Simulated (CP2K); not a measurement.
**C2HF (fluoroacetylene): PBE/TZV2P-MOLOPT-PBE-GTH (core potential)**

What is the vertical ionisation energy of C2HF (fluoroacetylene) at PBE/TZV2P-MOLOPT-PBE-GTH (core potential)? 

The calculation is run with CP2K 2026.2.

5 further runs of the same task are left out: 3 that didn't finish, 2 set aside as unsound or not needed.

## Step 1: The system as given

The species is C2HF (4 atoms), meant as a singlet with charge 0. SMILES: `C#CF`. The coordinates come from a PBE0-D4/def2-TZVP relaxation.

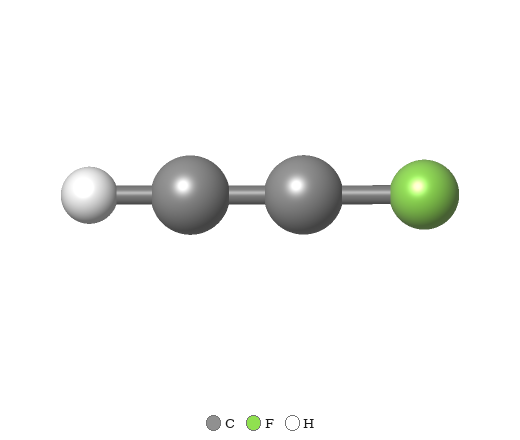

Viewed from a chosen angle; carbon grey, fluorine green, hydrogen white.

## Step 2: A single-point energy at PBE/TZV2P-MOLOPT-PBE-GTH (core potential)

The input, molecule.xyz:

```xyz
4

C     -0.361030     0.453110    -0.290220
C      0.303270    -0.380840     0.243810
F      1.010600    -1.269010     0.812300
H     -0.952830     1.196740    -0.765890
```

The input, job.inp:

```
&GLOBAL
 PROJECT job
 RUN_TYPE ENERGY
 PRINT_LEVEL MEDIUM
&END GLOBAL

&FORCE_EVAL
 METHOD QS
 &DFT
  BASIS_SET_FILE_NAME BASIS_MOLOPT_UZH
  POTENTIAL_FILE_NAME POTENTIAL_UZH
  CHARGE 0
  MULTIPLICITY 1
  &QS
   METHOD GPW
   EPS_DEFAULT 1.0E-10
  &END QS
  ! plane-wave cutoff in Ry
  &MGRID
   CUTOFF 400
   REL_CUTOFF 50
   NGRIDS 4
  &END MGRID
  ! cluster boundary conditions
  &POISSON
   PERIODIC NONE
   POISSON_SOLVER MULTIPOLE
  &END POISSON
  &SCF
   SCF_GUESS ATOMIC
   EPS_SCF 1.0E-06
   MAX_SCF 80
   ADDED_MOS 5
   &DIAGONALIZATION
    ALGORITHM STANDARD
   &END DIAGONALIZATION
   &MIXING
    METHOD DIRECT_P_MIXING
    ALPHA 0.4
   &END MIXING
  &END SCF
  ! functional
  &XC
   &XC_FUNCTIONAL PBE
   &END XC_FUNCTIONAL
  &END XC
  &PRINT
   &MOMENTS
    PERIODIC F
    REFERENCE COM
    MAX_MOMENT 1
   &END MOMENTS
   &MO ON
    ENERGIES T
    OCCUPATION_NUMBERS T
    NDIGITS 6
    &EACH
     QS_SCF 0
    &END EACH
    ADD_LAST NUMERIC
   &END MO
   &HIRSHFELD OFF
   &END HIRSHFELD
  &END PRINT
 &END DFT
 &SUBSYS
  ! vacuum box
  &CELL
   ABC [angstrom] 9 9.5 8.6
   PERIODIC NONE
  &END CELL
  &TOPOLOGY
   COORD_FILE_NAME molecule.xyz
   COORD_FILE_FORMAT XYZ
   &CENTER_COORDINATES
   &END CENTER_COORDINATES
  &END TOPOLOGY
  &KIND C
   BASIS_SET TZV2P-MOLOPT-PBE-GTH-q4
   POTENTIAL GTH-PBE-q4
  &END KIND
  &KIND F
   BASIS_SET TZV2P-MOLOPT-PBE-GTH-q7
   POTENTIAL GTH-PBE-q7
  &END KIND
  &KIND H
   BASIS_SET TZV2P-MOLOPT-PBE-GTH-q1
   POTENTIAL GTH-PBE-q1
  &END KIND
 &END SUBSYS
&END FORCE_EVAL
```

Launch:

```bash
$ OMP_NUM_THREADS=1 cp2k.psmp job.inp > job.out
```

The log of the run:

```text
CP2K| version string:                                       CP2K version 2026.2
[...]
 GLOBAL| Method name                                                        CP2K
[...]
 GLOBAL| Run type                                                         ENERGY
[...]
 DFT| Spin restricted Kohn-Sham (RKS) calculation                            RKS
 DFT| Multiplicity                                                             1
[...]
 DFT| Charge                                                                   0
[...]
 FUNCTIONAL| PBE:
 QS| Method:                                                                 GPW
[...]
 QS| Density cutoff [a.u.]:                                                200.0
[...]
 QS| Relative density cutoff [a.u.]:                                        25.0
[...]
                             - Atoms:                                          4
[...]
                             - Spherical basis functions:                    101
[...]
 Number of electrons:                                                         16
[...]
     1 P_Mix/Diag. 0.40E+00    0.7     0.78018655       -35.8773856257 -3.59E+01
[...]
    15 DIIS/Diag.  0.22E-06    0.7     0.00000019       -36.0950480821 -4.19E-13
  *** SCF run converged in    15 steps ***
[...]
  Overlap energy of the core charge distribution:               0.00001858267687
  Self energy of the core charge distribution:                -92.42301586212223
  Core Hamiltonian energy:                                     26.86698473577652
  Hartree energy:                                              37.86165671124708
  Exchange-correlation energy:                                 -8.40069224969780
  Total energy:                                               -36.09504808211955
[...]
                     Mulliken Population Analysis
 #  Atom  Element  Kind  Atomic population                           Net charge
       1     C        1          4.052795                             -0.052795
       2     C        1          3.767100                              0.232900
       3     F        2          7.239994                             -0.239994
       4     H        3          0.940111                              0.059889
 # Total charge                             16.000000                 -0.000000
[...]
  Dipole moment [Debye]
    X= -0.2495972E+00 Y=  0.3152265E+00 Z= -0.2002831E+00  Total=      0.4491991
 ENERGY| Total FORCE_EVAL ( QS ) energy [hartree]            -36.095048082119554
[...]
```

It took 12 s on 1 thread of Arm Neoverse V2, shared host; peak memory 0.66 GiB.

## Step 3: The doublet cation, same level

molecule.xyz is that of step 2.

The input, run.inp:

```
&GLOBAL
  PROJECT run
  RUN_TYPE ENERGY
  PRINT_LEVEL MEDIUM
&END GLOBAL

&FORCE_EVAL
  METHOD QS
  &DFT
    BASIS_SET_FILE_NAME BASIS_MOLOPT_UZH
    POTENTIAL_FILE_NAME POTENTIAL_UZH
    CHARGE 1
    MULTIPLICITY 2
    UNRESTRICTED_KOHN_SHAM T
    ! Quickstep
    &QS
      METHOD GPW
      EPS_DEFAULT 1.0E-10
    &END QS
    ! real-space grids
    &MGRID
      CUTOFF 400
      REL_CUTOFF 50
      NGRIDS 4
    &END MGRID
    ! cluster boundary conditions
    &POISSON
      PERIODIC NONE
      POISSON_SOLVER MULTIPOLE
    &END POISSON
    ! SCF settings
    &SCF
      SCF_GUESS ATOMIC
      EPS_SCF 1.0E-06
      MAX_SCF 40
      &OT ON
        MINIMIZER CG
        PRECONDITIONER FULL_SINGLE_INVERSE
        LINESEARCH 3PNT
      &END OT
      &OUTER_SCF
        EPS_SCF 1.0E-06
        MAX_SCF 10
      &END OUTER_SCF
    &END SCF
    &XC
      &XC_FUNCTIONAL PBE
      &END XC_FUNCTIONAL
    &END XC
    &PRINT
      &MOMENTS
        PERIODIC F
        REFERENCE COM
        MAX_MOMENT 1
      &END MOMENTS
      &MO_CUBES
        NLUMO 3
        NHOMO -1
        WRITE_CUBE F
      &END MO_CUBES
      &HIRSHFELD OFF
      &END HIRSHFELD
    &END PRINT
  &END DFT
  &SUBSYS
    &CELL
      ABC [angstrom] 9 9.5 8.6
      PERIODIC NONE
    &END CELL
    &TOPOLOGY
      COORD_FILE_NAME molecule.xyz
      COORD_FILE_FORMAT XYZ
      &CENTER_COORDINATES
      &END CENTER_COORDINATES
    &END TOPOLOGY
    &KIND C
      BASIS_SET TZV2P-MOLOPT-PBE-GTH-q4
      POTENTIAL GTH-PBE-q4
    &END KIND
    &KIND F
      BASIS_SET TZV2P-MOLOPT-PBE-GTH-q7
      POTENTIAL GTH-PBE-q7
    &END KIND
    &KIND H
      BASIS_SET TZV2P-MOLOPT-PBE-GTH-q1
      POTENTIAL GTH-PBE-q1
    &END KIND
  &END SUBSYS
&END FORCE_EVAL
```

Launch:

```bash
$ OMP_NUM_THREADS=1 cp2k.psmp -i run.inp > run.out 2>&1
```

The log of the run:

```text
CP2K| version string:                                       CP2K version 2026.2
[...]
 GLOBAL| Method name                                                        CP2K
[...]
 GLOBAL| Run type                                                         ENERGY
[...]
 DFT| Spin unrestricted (spin-polarized) Kohn-Sham calculation               UKS
 DFT| Multiplicity                                                             2
[...]
 DFT| Charge                                                                   1
[...]
 FUNCTIONAL| PBE:
 QS| Method:                                                                 GPW
[...]
 QS| Density cutoff [a.u.]:                                                200.0
[...]
 QS| Relative density cutoff [a.u.]:                                        25.0
[...]
                             - Atoms:                                          4
[...]
                             - Spherical basis functions:                    101
[...]
 Number of electrons:                                                          8
[...]
     1 OT CG       0.64E-01    1.2     0.11649510       -33.0316037914 -3.30E+01
[...]
     5 OT CG       0.12E+00    1.2     0.00000074       -35.6879698854 -2.40E-10
  *** SCF run converged in     5 steps ***
[...]
  Overlap energy of the core charge distribution:               0.00001858267687
  Self energy of the core charge distribution:                -92.42301586212223
  Core Hamiltonian energy:                                     26.39702493789557
  Hartree energy:                                              38.39660825984235
  Exchange-correlation energy:                                 -8.05860580371551
  Total energy:                                               -35.68796988542295
[...]
                     Mulliken Population Analysis
 #  Atom  Element  Kind  Atomic population (alpha,beta) Net charge  Spin moment
       1     C        1         2.140676     1.541679     0.317645     0.598997
       2     C        1         1.901731     1.564137     0.534132     0.337594
       3     F        2         3.578532     3.470773    -0.049305     0.107759
       4     H        3         0.379061     0.423411     0.197528    -0.044350
 # Total charge and spin        8.000000     7.000000     1.000000     1.000000
[...]
  Dipole moment [Debye]
    X= -0.1962926E+01 Y=  0.2465008E+01 Z= -0.1577355E+01  Total=      3.5238315
[...]
 HOMO - LUMO gap [eV] :    0.697843
 ENERGY| Total FORCE_EVAL ( QS ) energy [hartree]            -35.687969885422952
[...]
```

It took 5.5 min on 1 thread of Arm Neoverse V2, shared host; peak memory 0.84 GiB.

## Step 4: Summary of results

Level: PBE/TZV2P-MOLOPT-PBE-GTH (core potential).

```
                                          quantity         value
                        singlet C2HF: total energy  -36.09505 Eh
                       singlet C2HF: dipole moment        0.45 D
                         singlet C2HF: HOMO energy      -6.97 eV
                         singlet C2HF: LUMO energy       0.37 eV
                       singlet C2HF: HOMO–LUMO gap       7.34 eV
                      doublet cation: total energy  -35.68797 Eh
doublet cation: HOMO energy (highest over α and β)     -15.85 eV
 doublet cation: LUMO energy (lowest over α and β)     -15.15 eV
                              doublet cation: ⟨S²⟩         0.752
vertical ionisation energy (to the doublet cation)     11.077 eV
```

In words: The vertical ionisation energy comes to 11.08 eV (1069 kJ/mol). −ε(HOMO) before ionisation, 6.97 eV, is 4.11 eV below this ionisation energy.
